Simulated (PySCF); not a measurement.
# NMR shielding calculation, with input and output: GeH2Cl2

- system: GeH2Cl2 (dichlorogermane)
- method: GIAO KT2/pcSseg-1 NMR shielding, non-relativistic, gas phase (PySCF 2.14.0)

The geometry comes from this level: GFN2-xTB. Figures and captions count atoms from 1; the log counts them from 0 in places.

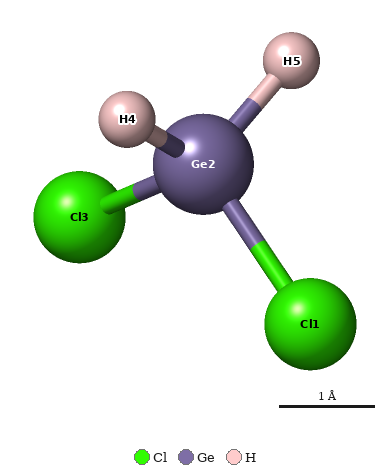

Figure 1. The structure (ball-and-stick view, seen at a tilt; atoms are numbered from 1 in the order of the input). Sticks mark near contacts. Bond lengths as drawn: Cl–Ge 2.10 Å and Ge–H 1.51 Å.

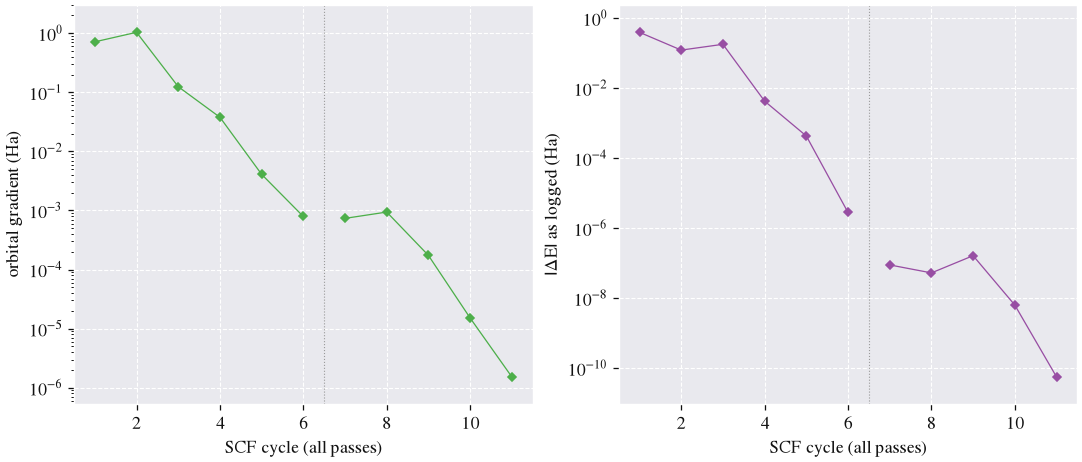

Figure 2. Convergence of the self-consistent field: orbital gradient and size of the energy change against the SCF cycle. The dotted line marks the change from a coarse to the final integration grid. The first 6 cycles use a coarse grid, the final grid takes over at cycle 7, and the field converges after 11 cycles in all.

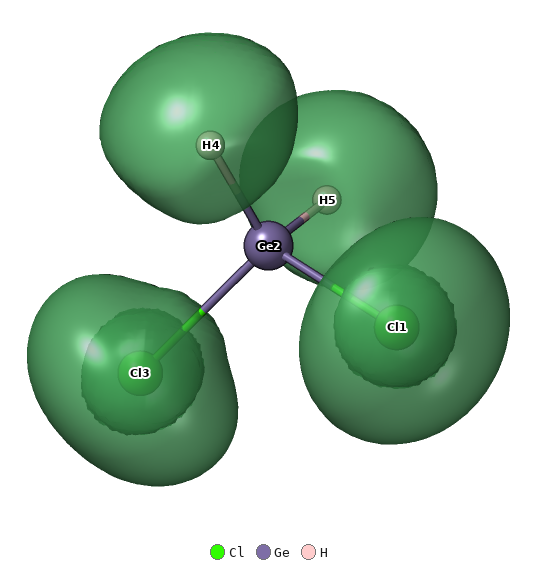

Figure 3. Isosurface of the ELF at 0.75 (green), seen at a tilt. Only the valence region is drawn (cores and ρ < 0.01 e/Å³ removed). Profiles from the grid: Ge–Cl (2.10 Å): the ELF peaks at about 0.85 in the valence shell of Cl, 0.8 Å from its nucleus, and is about 0.70 at the midpoint. Ge–H (1.51 Å): the ELF climbs to about 1 towards the hydrogen, as it does in any bond to H.

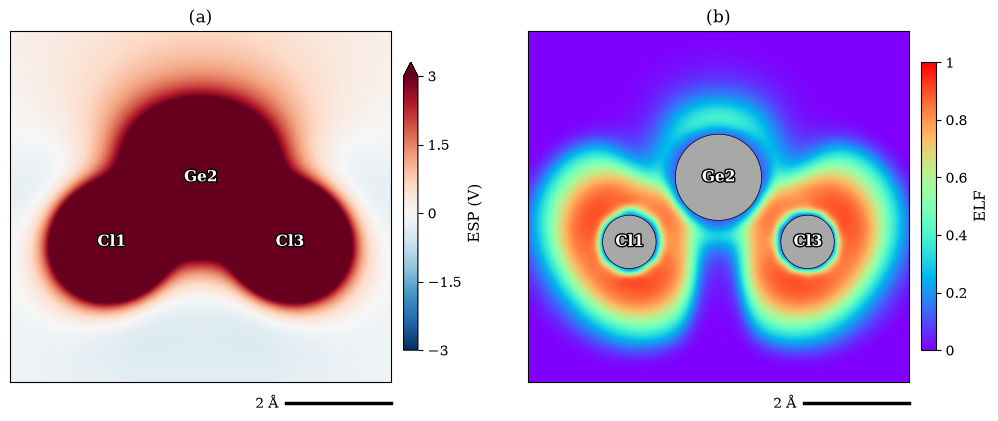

Figure 4. (a) molecular electrostatic potential; (b) electron localisation function on the plane of atoms Cl1, Ge2 and Cl3. Grey discs, where drawn, cover atomic cores. Atoms in the plane: Cl and Ge. Ge–Cl (2.10 Å): the ELF peaks at about 0.85 in the valence shell of Cl, 0.8 Å from its nucleus, and is about 0.70 at the midpoint.

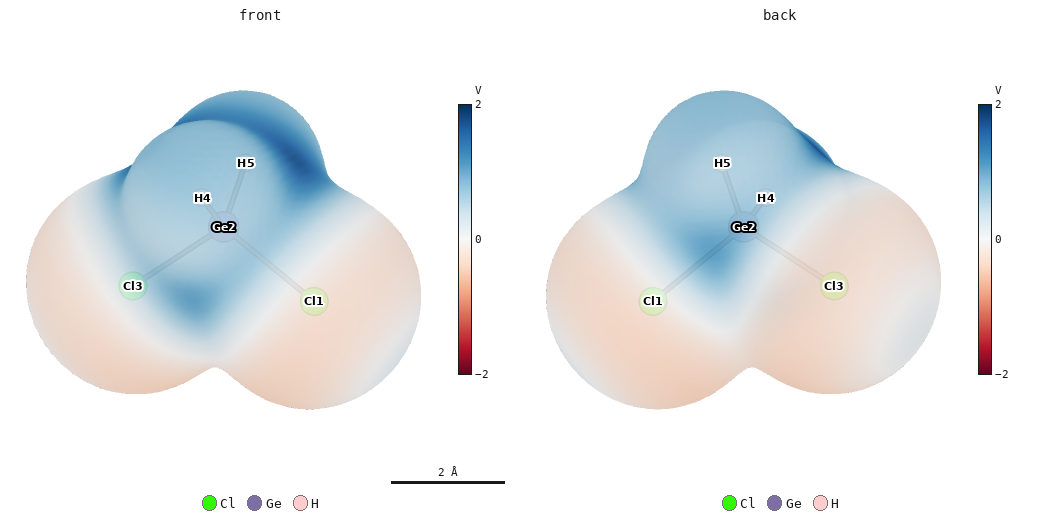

Figure 5. The electrostatic potential painted on the density surface at 0.002 e/bohr³, seen at a tilt and from behind; the colour scale runs from red (negative) to blue (positive). Its dipole moment is 1.74 D.

The input and output of the run follow.

**Input file**
```
{"job": {"kind": "nmr", "xc": "KT2", "basis": "pcSseg-1", "pop": false}, "charge": 0, "multiplicity": 1}
Cl     1.728910    -1.033883    -0.133802
Ge     0.003446     0.150329     0.000789
Cl    -1.665675    -1.115109    -0.101691
H     -0.001325     0.886141     1.323086
H     -0.030868     1.123932    -1.157124
```

The first line tells a small driver script what to run in PySCF; the rest is the geometry in Å.

Launched with:
```bash
OMP_NUM_THREADS=1 python <driver script> task.json out
```

**Log**
```
coarse grid: 24992 points
cycle   1  E = -3013.7041509973  dE = -3.938e-01  |g| = 7.164e-01  |ddm| = 2.183e+00
cycle   2  E = -3013.5818795070  dE =  1.223e-01  |g| = 1.038e+00  |ddm| = 1.376e+00
cycle   3  E = -3013.7609162854  dE = -1.790e-01  |g| = 1.248e-01  |ddm| = 1.023e+00
cycle   4  E = -3013.7651763971  dE = -4.260e-03  |g| = 3.785e-02  |ddm| = 1.836e-01
cycle   5  E = -3013.7656063473  dE = -4.300e-04  |g| = 4.094e-03  |ddm| = 4.053e-02
cycle   6  E = -3013.7656091540  dE = -2.807e-06  |g| = 7.911e-04  |ddm| = 4.780e-03
final grid: 47280 points
cycle   7  E = -3013.7656531958  dE = -8.904e-08  |g| = 7.356e-04  |ddm| = 1.710e-03
cycle   8  E = -3013.7656531431  dE =  5.271e-08  |g| = 9.408e-04  |ddm| = 1.571e-03
cycle   9  E = -3013.7656533067  dE = -1.636e-07  |g| = 1.736e-04  |ddm| = 9.254e-04
cycle  10  E = -3013.7656533131  dE = -6.349e-09  |g| = 1.514e-05  |ddm| = 1.667e-04
cycle  11  E = -3013.7656533132  dE = -5.639e-11  |g| = 1.525e-06  |ddm| = 1.550e-05
converged SCF energy = -3013.7656533132

GIAO shielding tensors (ppm)
atom      isotropic    diamagn.    paramagn.     s11        s22        s33       span
  0 Cl     906.029    1150.072    -244.043    752.135    925.031   1040.920    288.786
  1 Ge    1282.806    2759.291   -1476.485   1138.697   1312.284   1397.436    258.740
  2 Cl     906.027    1150.081    -244.054    752.136    925.064   1040.880    288.745
  3 H       25.292      27.200      -1.907     18.014     20.589     37.274     19.260
  4 H       25.293      27.190      -1.897     18.014     20.591     37.275     19.261
```

**Key numbers**

| quantity | value |
| --- | --- |
| outcome | converged |
| total energy | −3013.765653 hartree |
| HOMO | −7.79 eV |
| LUMO | −1.44 eV |
| dipole moment | 1.74 D |
| isotropic shielding, Cl | 906.0 ppm |
| isotropic shielding, Ge | 1282.8 ppm |
| isotropic shielding, H | 25.3 ppm |
| hardware | 1 CPU thread, shared host |
| wall time | 5.2 s |
| peak memory | 0.44 GiB |

**Notes**

Spin–orbit coupling is left out, which matters for the heavy atoms.

Hardware used: one thread of AMD EPYC 9B45. The machine was shared with other jobs.
